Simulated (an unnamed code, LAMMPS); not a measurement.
# A frame of liquid (Rb,Li,Cs)Br from 1400 K, run at 600 K (130 atoms): a short ab initio trajectory, part 2 of 2

Aim: follow a frame of liquid (Rb,Li,Cs)Br from 1400 K, run at 600 K (130 atoms) for a short time with forces from DFT, then look at structure and electrons in the last frame.

unnamed code; Kohn-Sham DFT, PBE, PAW (set soft_2), plane waves.

The cell: 11 Rb, 26 Li, 28 Cs and 65 Br. The network of bonds at the start is that of the classical potential that made the cell. The cell was made at 1400 K but the dynamics is set to 600 K: the trajectory isn't one at 1400 K. The ion parameters were fitted for water, not for melts. The Brillouin zone is sampled at Γ only, in a cell whose shortest periodic width is 19 Å.

So far. Step 3 (Dynamics started at 600 K): Over the second half of 59 fs the temperature averages 803 K, rising from about 766 to 835 K (means over the first and last quarter of that half). The conserved energy stays within 0.0086 meV/atom, peak to peak. From first frame to last Li has the largest mean square displacement, 0.57 Å² at the end; the farthest move is 1.34 Å. The mean temperature of 803 K lies well off the 600 K of the input, so the thermostat hasn't yet brought the run to equilibrium.

## 4. Distances and neighbours late in the run

The g(r) is a mean over the second half; what follows it is taken at the last frame.

Density 2.60 g/cm³, 49.36 Å³ an atom.

Mean of 16 frames. Pair distribution functions g(r), in bins of 0.2 Å:

```tsv
r (Å)	total	Br-Br	Br-Cs	Br-Li	Br-Rb	Cs-Cs	Cs-Li
2.00	0.01	0.00	0.00	0.07	0.00	0.00	0.00
2.20	0.48	0.00	0.00	2.42	0.00	0.00	0.00
2.40	1.27	0.00	0.00	6.37	0.00	0.00	0.00
2.60	1.13	0.00	0.00	5.63	0.00	0.00	0.00
2.80	0.41	0.00	0.00	1.95	0.00	0.00	0.00
3.00	0.42	0.00	0.36	1.00	1.42	0.00	0.00
3.20	1.01	0.05	2.63	0.62	3.33	0.00	0.00
3.40	1.08	0.06	3.24	0.70	2.33	0.00	0.07
3.60	1.10	0.01	2.67	0.36	3.44	0.36	0.34
3.80	1.24	1.20	2.20	0.42	2.48	0.57	0.64
4.00	1.02	1.45	1.22	0.51	0.97	0.00	0.90
4.20	1.07	1.79	0.82	0.53	0.92	0.78	1.22
4.40	1.07	1.61	0.78	0.51	0.93	1.35	1.72
4.60	1.14	1.79	0.69	0.59	0.50	0.89	1.35
4.80	0.98	1.23	0.58	0.44	0.29	2.50	1.77
5.00	1.04	1.27	0.74	0.79	0.44	1.42	1.65
5.20	1.09	1.41	0.62	0.66	0.52	1.00	2.21
5.40	1.01	0.68	0.76	1.04	0.86	1.67	1.67
5.60	1.03	0.97	0.93	1.10	0.30	0.85	1.81
5.80	0.87	0.93	0.89	1.05	0.63	0.94	1.01
6.00	0.89	0.91	0.77	1.22	0.61	0.66	1.05
6.20	1.04	1.32	0.80	1.16	1.31	0.93	0.81
6.40	1.08	1.06	1.19	1.42	0.97	0.83	0.88
6.60	1.01	0.86	0.97	1.17	0.99	1.88	0.88
6.80	0.88	0.67	1.10	1.05	1.15	0.42	0.78
7.00	0.92	0.84	1.12	1.03	0.76	0.98	0.99
7.20	1.09	0.75	1.46	1.06	1.54	0.85	0.95
7.40	1.04	1.07	1.29	0.86	1.19	1.12	0.91
```

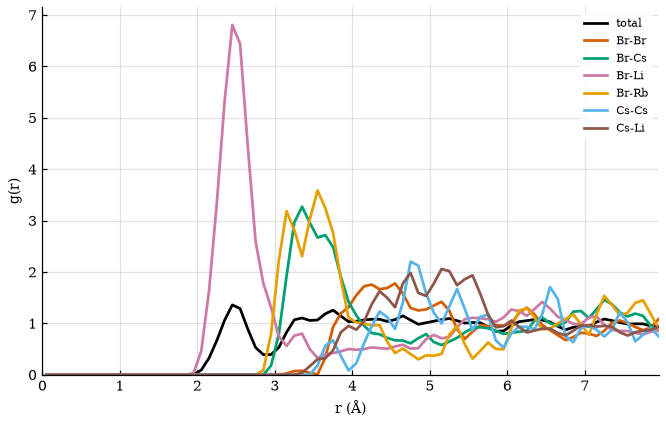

Pair distribution functions, lightly smoothed.

Bonds by pair of elements; cutoffs follow the first minimum of g(r), held within bounds set by covalent radii, and pairs that aren't listed don't count as bonded:

```tsv
pair A-B	cutoff (Å)	bonds	mean length (Å)	spread (Å)	shortest (Å)	B about A	A about B
Br-Cs	4.26	119	3.63	0.288	3.09	1.83	4.25
Br-Li	3.12	74	2.53	0.206	2.02	1.14	2.85
Br-Rb	3.98	46	3.5	0.263	3.02	0.708	4.18
```

The cutoffs for Br-Cs and Br-Rb fall short of the minimum of g(r), so counts run low and odd coordinations can be artefacts.

How many atoms have how many bonded neighbours:

```tsv
element	mean	1	2	3	4	5	6
Br	3.68	1	3	23	27	11	0
Cs	4.25	0	1	4	11	11	1
Li	2.85	1	2	23	0	0	0
Rb	4.18	0	1	2	4	2	2
```

Bond angles (no mean is given where the spread exceeds 20°):

```tsv
angle	count	mean (°)	spread (°)
Br-Cs-Br	204	-	-
Cs-Br-Li	114	-	-
Cs-Br-Cs	85	-	-
Br-Rb-Br	81	-	-
Br-Li-Br	71	115	15.5
```

Bond length by coordination (bonds to H left out):

```tsv
element	coordination	atoms	mean bond length (Å)
Br	1	1	3.58
Br	2	3	2.79
Br	3	23	3.22
Br	4	27	3.25
Br	5	11	3.40
Cs	2	1	3.53
Cs	3	4	3.49
Cs	4	11	3.62
Cs	5	11	3.67
Cs	6	1	3.65
Li	1	1	2.54
Li	2	2	2.30
Li	3	23	2.54
Rb	2	1	3.24
Rb	3	2	3.55
Rb	4	4	3.44
Rb	5	2	3.57
Rb	6	2	3.54
```

## 5. Single point at the last frame

The last frame is solved once more, with the analyses that the dynamics left out.

input.yaml reads:

```yaml
crystal:
  lattice:
    - [18.5827, 0.0, 0.0]
    - [0.0, 18.5827, 0.0]
    - [0.0, 0.0, 18.5827]
  atoms:
    - { symbol: Rb, position: [0.51361, 0.21536, 0.22723] }
    - { symbol: Rb, position: [0.39627, 0.53549, 0.13907] }
    - { symbol: Rb, position: [0.2408, 0.04603, 0.49449] }
    - { symbol: Rb, position: [0.89988, 0.68334, 0.62678] }
    - { symbol: Rb, position: [0.4743, 0.84812, 0.60737] }
    - { symbol: Rb, position: [0.19317, 0.27019, 0.20725] }
    - { symbol: Rb, position: [0.9228, 0.67517, 0.18055] }
    - { symbol: Rb, position: [0.64578, 0.24039, 0.02393] }
    - { symbol: Rb, position: [0.5616, 0.09662, 0.44077] }
    - { symbol: Rb, position: [0.84789, 0.88751, 0.36073] }
    - { symbol: Rb, position: [0.69513, 0.80492, 0.08691] }
    - { symbol: Li, position: [0.71439, 0.99033, 0.60291] }
    - { symbol: Li, position: [0.93262, 0.09915, 0.56019] }
    - { symbol: Li, position: [0.19225, 0.47593, 0.8344] }
    - { symbol: Li, position: [0.22555, 0.66769, 0.93381] }
    - { symbol: Li, position: [0.08215, 0.31907, 0.95439] }
    - { symbol: Li, position: [0.61195, 0.6181, 0.71699] }
    - { symbol: Li, position: [0.33904, 0.99171, 0.76287] }
    - { symbol: Li, position: [0.0659, 0.7998, 0.25521] }
    - { symbol: Li, position: [0.3376, 0.31741, 0.01956] }
    - { symbol: Li, position: [0.96307, 0.65114, 0.442] }
    - { symbol: Li, position: [0.4934, 0.10574, 0.65693] }
    - { symbol: Li, position: [0.19522, 0.0411, 0.68606] }
    - { symbol: Li, position: [0.98098, 0.05605, 0.36166] }
    - { symbol: Li, position: [0.42521, 0.86375, 0.41376] }
    - { symbol: Li, position: [0.94504, 0.32161, 0.39514] }
    - { symbol: Li, position: [0.34536, 0.25229, 0.52742] }
    - { symbol: Li, position: [0.13195, 0.90727, 0.86902] }
    - { symbol: Li, position: [0.96602, 0.26642, 0.19361] }
    - { symbol: Li, position: [0.82237, 0.482, 0.30261] }
    - { symbol: Li, position: [0.69629, 0.63407, 0.84182] }
    - { symbol: Li, position: [0.33785, 0.36542, 0.3648] }
    [... 92 atom lines left out ...]
    - { symbol: Br, position: [0.98665, 0.77971, 0.37755] }
    - { symbol: Br, position: [0.21648, 0.92866, 0.60991] }
    - { symbol: Br, position: [0.27685, 0.15765, 0.06692] }
    - { symbol: Br, position: [0.70804, 0.91757, 0.48689] }
    - { symbol: Br, position: [0.29997, 0.67521, 0.03209] }
    - { symbol: Br, position: [0.82273, 0.73437, 0.48336] }
kpoints:
  mp_grid: { grid: [1, 1, 1] }
hamiltonian:
  xc: pbe
scf:
  occupations: { method: gaussian, width: 0.025 }
output:
  forces: true
  stress: true
  populations: true
  dos:
    method: { smearing: { sigma: 0.1 } }
    de: 0.1
    projected: { site_lists: { Br: [Br], Cs: [Cs], Li: [Li], Rb: [Rb] } }
  eigenvalues: true
  write_density: true
  write_potential: true
  volumetric_format: npy
```

The run is started by

```bash
$ dft run input.yaml --threads 8 --pin off --max-ram 15872MiB --backend cpu --events-out ev --progress --plain --runs-dir out
```

Numbers of over 12 decimals in the logs are rounded to 6 here.

The program printed:

```text
[...]
Crystal: 130 atoms, lattice volume = 6416.917 Å³
Basis set: ecut = 420 eV, 125183 PW (Γ), exchange–correlation on 250×250×250 points (8 copies of the dense FFT grid, shifted against one another)
Bands: 572, of which v1, the nominal top of the filled ones, is band 442 counted from 1 (441 counted from 0)
Symmetry: 1 space group operations
[...]
k-points: 1
[...]
SCF iter   1: F=—  HF=-381145.783367 eV  |F-HF|=—  |Δ(HF+E_count)|=         —  Δρ=8.82e-4  dr2=2.08e-1  ethr=1.77e-3  ⟨swp⟩=7.0  Hψ=2473  notcnv=0  defer=114
[...]
SCF iter   8: F=-381145.693403 eV  HF=-381145.693403 eV  |F-HF|=4.66e-10  |Δ(HF+E_count)|=   7.46e-8  Δρ=2.76e-7  dr2=1.01e-8  ethr=1.13e-11  ⟨swp⟩=26.0  Hψ=6088  notcnv=0
SCF 1 converged in 8 iterations: F = -381145.693403 eV  dr2 = 1.01e-8
[...]
WARN: The input density's exchange-correlation potential varies sharply where the density is thin. Do not read a vacuum level from v_tot or v_xc, or from such a field of the output density. On a cell that repeats whose density bears no net charge and no dipole along the vacuum's axis use v_es (v_loc + v_h of the components); [...]
SCF converged after 8 iterations
Free energy (F): -381145.693403 eV
[...]
Internal energy: -381145.693403 eV  (E = F + TS)
E sigma→0 (E₀):  -381145.693403 eV
Fermi energy:    1.836866 eV
[...]
--- Forces (eV/Å), atoms counted from 1 ---
  atom   1  Rb    -0.00890502     0.07224963    -0.13154214
  atom   2  Rb     0.13884648    -0.04402637     0.27165054
  atom   3  Rb     0.01635798     0.48727391    -0.34907495
  atom   4  Rb    -0.15068078    -0.13164337     0.26612808
  atom   5  Rb    -0.13371842     0.35277951    -0.02222997
  atom   6  Rb     0.05601489    -0.10976853    -0.01383037
  atom   7  Rb     0.09240879     0.22196276    -0.26488766
  atom   8  Rb     0.20689496    -0.09881134     0.25577379
  atom   9  Rb     0.28890755     0.07695612    -0.15724529
  atom  10  Rb     0.29721206     0.45231600     0.24009637
  atom  11  Rb     0.25404695    -0.12667045    -0.42092533
  atom  12  Li    -0.02459037     0.30084181    -0.65898377
  atom  13  Li     0.51993982     0.25747695     0.55862717
  atom  14  Li    -0.61491347    -0.47643254    -0.09349272
[...]
atom 129  Br     0.41698218    -0.50524173     0.31979819
  atom 130  Br     0.28311135    -0.45384330    -0.21603556
  max |Σ_I F_I| component: 4.85e-5 eV/Å
--- Stress (GPa, compression-positive) ---
        0.171683      -0.152137      -0.058820
       -0.152138       0.142102      -0.017560
       -0.058820      -0.017560       0.173771
  P = ⅓ Tr σ = 0.1625 GPa (1.625 kbar)
--- Band table (eV) ---
[...]
--- Löwdin populations: 130 sites ---
  site symbol       q [e]
     0     Rb      8.2359
     1     Rb      8.2132
     2     Rb      8.2278
[...]
129     Br      7.6774
  spilling = 0.005134 (of n_electrons = 884.000000)
```

Run time: 84 s. Hardware: 8 threads of Arm Neoverse V2, shared host; peak memory 8.5 GiB.

The program notes that the exchange-correlation potential is rough where the density is thin.

Read from the output:

| Property | Result |
| --- | --- |
| free energy | -381145.6934 eV |
| free energy per atom | -2931.8899 eV/atom |
| SCF cycles | 8 |
| pressure | 0.1625 GPa |
| r.m.s. force component | 0.367 eV/Å |
| longest force | 2.642 eV/Å |
| Fermi energy | 1.837 eV |
| gap (highest filled to lowest empty level) | 2.659 eV |
| spilling of the projection | 0.005134 |

Length of the force by element:

```tsv
element	coordination	atoms	mean length of the force (eV/Å)	spread	least	most
Br	all	65	0.519	0.388	0.057	2.64
Cs	all	28	0.421	0.240	0.109	1.09
Li	all	26	0.681	0.434	0.277	2.46
Rb	all	11	0.366	0.147	0.124	0.600
```

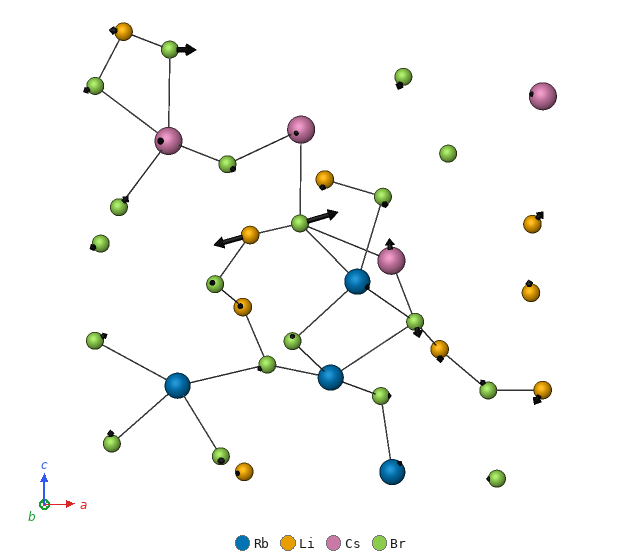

Forces as arrows; the longest in the cell is 2.64 eV/Å. Drawn is a slice 5 Å thick, seen along the normal of the ac plane. Bonds to atoms that aren't drawn are left out.

Löwdin charges by element (they lack the spilled electrons, 0.035 e an atom on average):

```tsv
element	coordination	atoms	mean charge (e)	spread	least	most
Br	all	65	-0.674	0.0291	-0.755	-0.594
Cs	all	28	0.806	0.014	0.771	0.839
Li	all	26	0.665	0.0195	0.639	0.733
Rb	all	11	0.770	0.0224	0.732	0.815
```

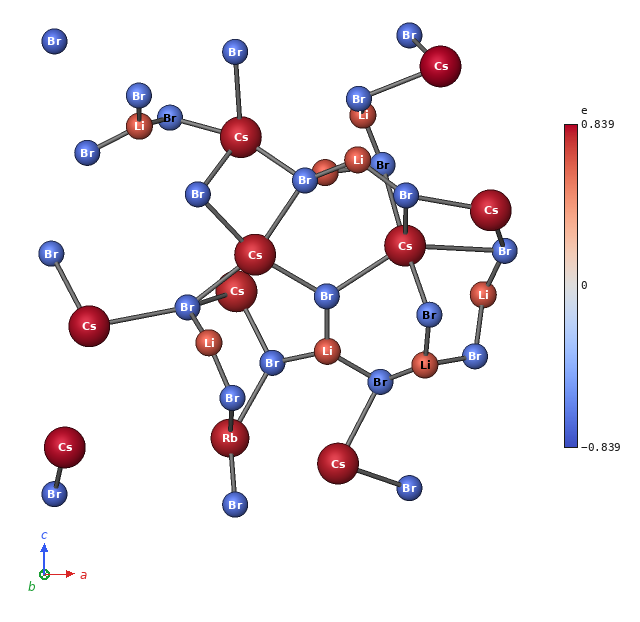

Atoms coloured by Löwdin charge. Drawn is a slice 6 Å thick, seen along the normal of the ac plane. Bonds to atoms that aren't drawn are left out.

States in the cell by windows of 1 eV, zero at the Fermi level; the larger projections on atomic orbitals stand beside the total:

```tsv
from (eV)	to (eV)	total	Br p	Cs p	Cs s	Rb p
-14	-13	22.6	0.0	0.1	0.4	0.1
-13	-12	11.6	0.0	0.0	0.0	11.5
-12	-11	47.1	0.3	0.1	0.0	46.1
-11	-10	7.7	0.1	0.3	0.0	7.2
-10	-9	100.1	1.4	97.8	0.2	0.1
-9	-8	67.6	1.0	66.0	0.1	0.0
-8	-5	0.0	0.0	0.0	0.0	0.0
-5	-4	8.0	7.3	0.0	0.0	0.0
-4	-3	131.9	123.3	1.0	1.7	0.1
-3	-2	199.0	191.5	1.3	1.6	0.3
-2	-1	51.1	49.7	0.2	0.3	0.0
-1	1	0.0	0.0	0.0	0.0	0.0
1	2	6.5	0.3	0.0	2.5	0.0
2	3	41.4	2.3	0.2	14.2	0.0
3	4	126.0	3.0	0.2	14.0	0.0
```

Between -26 and -14 eV lie 163 more states.

The stored curve holds about 810 of the 884 electrons; the rest, give or take the few that broadening carries across the Fermi level, lie in deeper levels below its range.

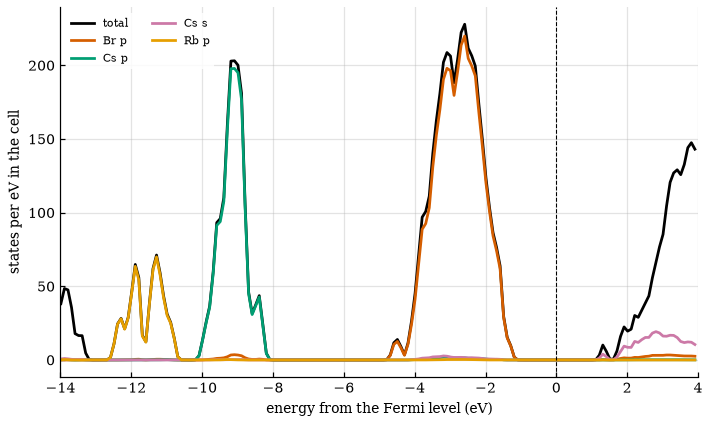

Total and projected density of states, with the broadening of the input.

The levels nearest the highest filled one (over half full), pooled over k-points and spins:

```tsv
level less the highest filled one (eV)	occupation
-0.308	2
-0.264	2
-0.255	2
-0.244	2
-0.135	2
0	2
2.66	0
3.12	0
3.24	0
3.29	0
3.43	0
3.54	0
```

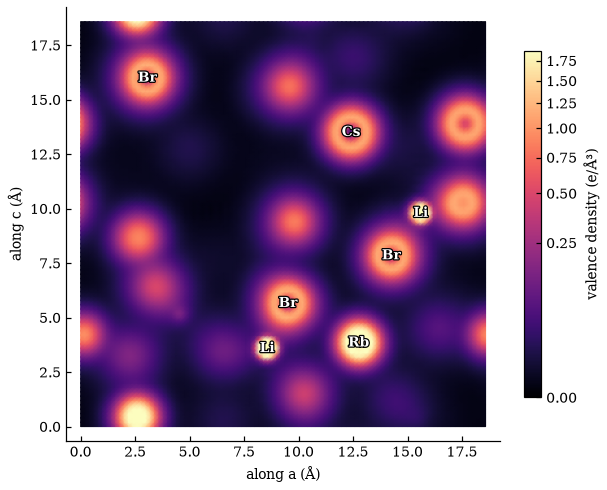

Valence density in the ac plane at fractional y = 0.263, with atoms of Rb and Li and Cs and Br within 0.2 Å of it. It is the smooth field of the valence electrons, not physical close to the nuclei. The map starts off the cell's origin, so that atoms lie inside it. The colour scale is stretched toward low values.

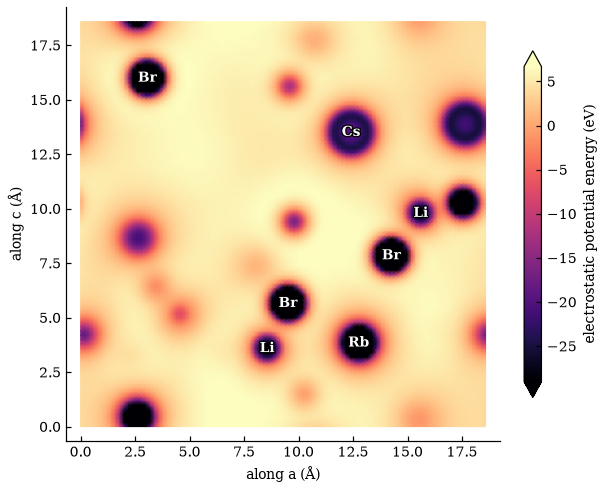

Electrostatic potential energy in the ac plane at fractional y = 0.263, with atoms of Rb and Li and Cs and Br within 0.2 Å of it. With pseudopotentials it is smooth inside the atoms' cores, unlike the true potential. The map starts off the cell's origin, so that atoms lie inside it.

Mean Löwdin charges: Br -0.67, Cs +0.81, Li +0.66, Rb +0.77 e (they miss 0.51 % of the electrons, so they add up to more than the cell's charge). The largest share in the top eV of filled states is Br p (98 % of the projected weight), and in the lowest eV of empty states Cs s (46 % of the projected weight).

Local excerpt of 11 atoms (numbers count through the whole input) about Cs55, picked at random; x, y, z are measured from there.

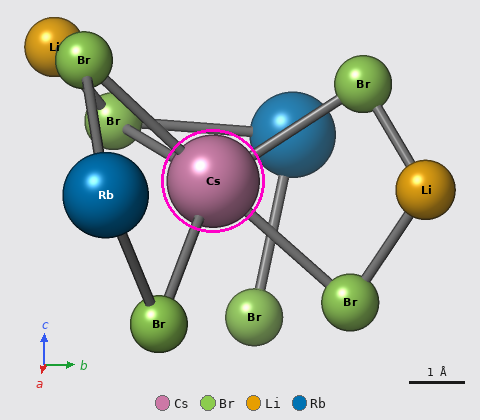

The atoms of the table, within 4.5 Å (arrows a, b, c point along x, y, z); some may hide others; the central atom is ringed.

```tsv
atom	x	y	z	distance (Å)	bonds	Löwdin charge (e)	Fx	Fy	Fz (eV/Å)
Cs55	0.00	0.00	0.00	0.00	5	0.79	-0.47	-0.11	-0.04
Br130	2.22	-0.86	-2.25	3.28	4	-0.68	0.28	-0.45	-0.22
Br109	-0.71	2.69	1.74	3.28	4	-0.67	-0.13	-0.30	0.37
Br128	0.09	2.55	-2.18	3.35	4	-0.68	0.07	0.38	-0.06
Br91	0.70	-2.37	2.34	3.40	5	-0.64	0.55	-0.21	-0.69
Br82	-3.20	-1.98	0.44	3.79	5	-0.66	0.21	-0.25	-0.34
Li12	0.21	3.90	-0.03	3.90	3	0.65	-0.02	0.30	-0.66
Li17	-1.69	-3.02	2.09	4.04	3	0.66	-0.29	0.12	0.12
Rb4	3.66	-1.81	0.42	4.10	4	0.77	-0.15	-0.13	0.27
Rb5	-4.25	1.26	0.06	4.43	5	0.76	-0.13	0.35	-0.02
Br73	-3.13	0.65	-3.14	4.48	5	-0.65	0.37	-0.35	-0.09
```

The column of bonds counts only the pairs Br-Cs within 4.26 Å, Br-Li within 3.12 Å, Br-Rb within 3.98 Å; other neighbours, such as metal atoms beside each other in a compound, aren't counted, and periodic images can show an atom twice.

## 6. What came out

| Item | Value |
| --- | --- |
| mean temperature, second half | 802.7 K |
| temperature swing, second half | 26.25 K |
| slope of the conserved energy against time, by least squares | -0.1346 meV/atom/ps |
| free energy per atom | -2931.8899 eV/atom |
| pressure | 0.1625 GPa |
| r.m.s. force component | 0.367 eV/Å |
| gap (highest filled to lowest empty level) | 2.659 eV |
| wall time of the 2 DFT runs | 28 min |

Over the second half of 59 fs the temperature averages 803 K, rising from about 766 to 835 K (means over the first and last quarter of that half). The conserved energy stays within 0.0086 meV/atom, peak to peak. The mean temperature of 803 K lies well off the 600 K of the input, so the thermostat hasn't yet brought the run to equilibrium. The run spans 0.06 ps, too short for its means to be equilibrium values. Between filled and empty levels lie 2.66 eV (at Γ alone); a semilocal functional tends to put such gaps too low. In a disordered cell it changes from sample to sample and from frame to frame.

Caveats: The pressure of a single frame lacks the kinetic term, about 0.22 GPa here.

[Logs are printed without paths, hosts, clocks, repeated set-up lines and the standing remarks that a program may print on its own settings, such as how far it seeks lower states.]

[Hosts, paths, dates, database ids (printed as entryN), source tags and the programs' standing remarks are cut or masked in the printed files.]
